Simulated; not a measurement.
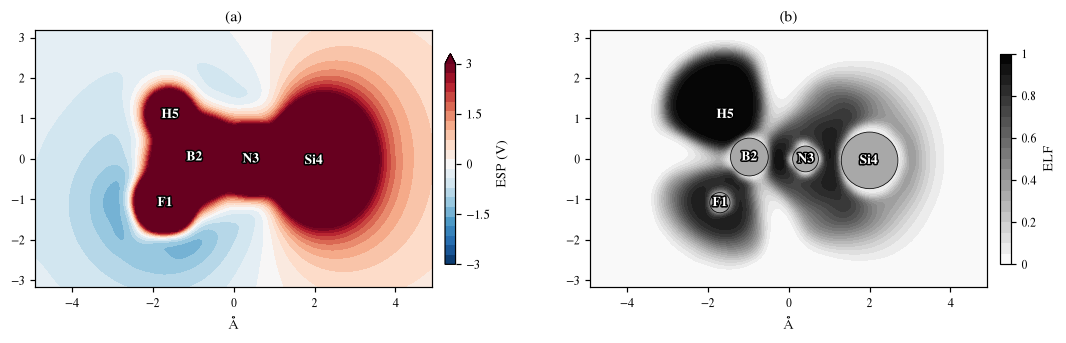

BFH₃NSi. (a) molecular electrostatic potential; (b) electron localisation function on the plane of atoms N3, B2 and H5. Grey discs cover the atomic cores in the ELF map.

Theory: RKS B3LYP/def2-SVP.

```xyz
7

F    -1.1276   -2.5177    0.4253
B    -0.1214   -1.6493    0.6112
N    -0.2359   -0.3285    0.2016
Si   -0.3464    1.1811   -0.2635
H     0.8802   -2.0689    1.1475
H     0.0722    1.6492   -1.6074
H    -0.8620    2.2643    0.6089
```

**Describe what can be read from this map.**

The section cuts through F, B, N, Si and H sites. B–F (1.34 Å): the ELF peaks at about 0.85 between the atoms, as expected for a polar covalent bond. B–N (1.39 Å): the ELF peaks at about 0.95 between the atoms: a shared but strongly polarised pair. Si–N (1.58 Å): the ELF peaks at about 0.90 between the atoms; a shared but strongly polarised pair. B–H (1.21 Å): the ELF climbs to about 1 towards the hydrogen, as it does in any bond to H; a covalent bond by its length. The ELF also peaks beside F1, away from the bonds: lone-pair regions. Outside the dense part of the molecule the potential is most negative (−1.4 V) near F1.

Run time: the B3LYP/def2-SVP relaxation behind this (7 atoms in its input) took 70 s on one thread (processor not recorded). Command: `dft run input.yaml --threads 1 --pin off --max-ram 2048MiB --backend cpu --events-out ev --progress --plain --runs-dir out`. The program was a development build.
